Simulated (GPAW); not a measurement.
Consider GaP (zinc-blende (GaP)1-x(InP)x, x = 0, F-43m).

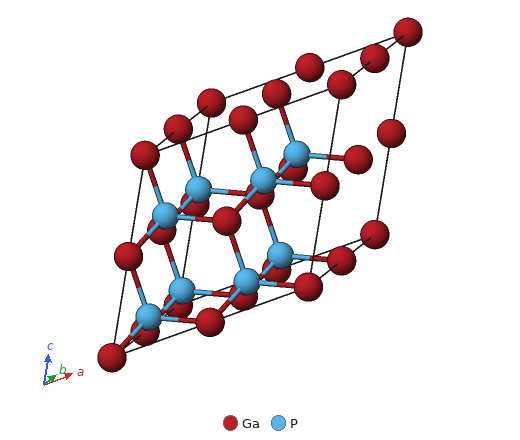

The structure (gallium red, phosphorus blue). Bonds to atoms that aren't drawn are left out. Some periodic images of atoms are drawn too.

```xyz
16
Lattice="0.0000 5.4510 5.4510 5.4510 0.0000 5.4510 5.4510 5.4510 0.0000" Properties=species:S:1:pos:R:3 pbc="T T T"
Ga    0.0000    0.0000    0.0000
P     1.3627    1.3627    1.3627
Ga    2.7255    2.7255    0.0000
P     4.0882    4.0882    1.3627
Ga    2.7255    0.0000    2.7255
P     4.0882    1.3627    4.0882
Ga    5.4510    2.7255    2.7255
P     6.8137    4.0882    4.0882
Ga    0.0000    2.7255    2.7255
P     1.3627    4.0882    4.0882
Ga    2.7255    5.4510    2.7255
P     4.0882    6.8137    4.0882
Ga    2.7255    2.7255    5.4510
P     4.0882    4.0882    6.8137
Ga    5.4510    5.4510    5.4510
P     6.8137    6.8137    6.8137
```

Absorber: atom 2, with 4 Ga at 2.36 Å (tetrahedral). Method: GPAW, LDA, excited-electron core hole (neutral cell), 16-atom cell with 7.7 Å between holes, 4×4×4 k points, dipole transitions, Gaussian full width 0.9 eV up to 4 eV, rising linearly to 3.5 eV at 25 eV.

Predict the near-edge structure at the P K edge.

Main maxima up to 24 eV above the zero (height): 1.5 eV (1.64), 3.8 eV (2.32), 6.8 eV (1.53), 8.7 eV (1.04) and 13.6 eV (0.97). A K edge sees empty p states on the absorber. The total-energy difference is 2147.30 eV. One term is added: -15.84 eV, since the hole is spin-paired here and a spin-polarised one costs that much less in the free atom (computed apart). The photon energy is then 2131.46 eV. The functional leaves an error in such absolute values: in the free atom LDA prices this hole 8.5 eV below PBE (computed apart), and PBE is itself good to a few eV.

The P K spectrum (energy from the bottom of the conduction band, which holds the excited electron; intensity scaled to a mean of 1 over the first 20 eV):

```
E (eV)  intensity
  -2.0       0.00
  -0.5       0.00
   1.0       1.19
   2.5       1.12
   4.0       2.20
   5.5       0.89
   7.0       1.50
   8.5       1.03
  10.0       0.76
  11.5       0.77
  13.0       0.93
  14.5       0.90
  16.0       0.77
  17.5       0.79
  19.0       0.72
  20.5       0.72
  22.0       0.67
  23.5       0.72
  25.0       0.88
```

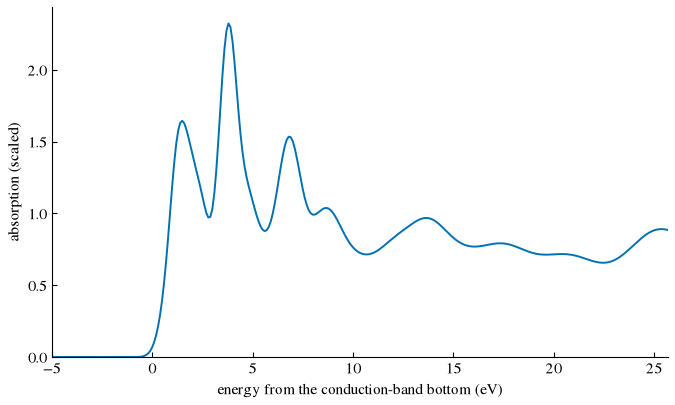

The P K edge.

The mesh is coarse (0.25 Å⁻¹ between points), so small maxima may be mesh ripples. Lifetime broadening is put in by hand, and intensities beyond about 20 eV depend on it and on the partial waves; weight that the partial waves miss at high energy is lost.

What the underlying runs cost (GPAW, LDA, GaP, 16 atoms, cutoff 400 eV), all on 4 MPI ranks of Arm Neoverse V2, shared host:

| run | k-mesh | spectrum's k-mesh | empty bands | core hole | wall time |
| --- | --- | --- | --- | --- | --- |
| SCF | 4×4×4 | – | – | – | 27 s |
| core-level spectrum | 3×3×3 | 4×4×4 | 166 | XCH | 1.7 min |

[Banner, clock and machine lines of the logs are left out without a mark of their own.]

[Logs are printed without paths, hosts, clocks, repeated set-up lines and the standing remarks that a program may print on its own settings, such as how far it seeks lower states.]

[Hosts, paths, dates, database ids (printed as entryN), source tags and the programs' standing remarks are cut or masked in the printed files.]

[Lists of maxima count a maximum above −3 eV only where it reaches 4 % of the highest in the window and stands out from its surroundings by 2 % of it (1.5 % where it reaches 55 %); shoulders and weaker maxima are passed over, and of the rest the first, up to two pre-edge ones and the few strongest are named.]
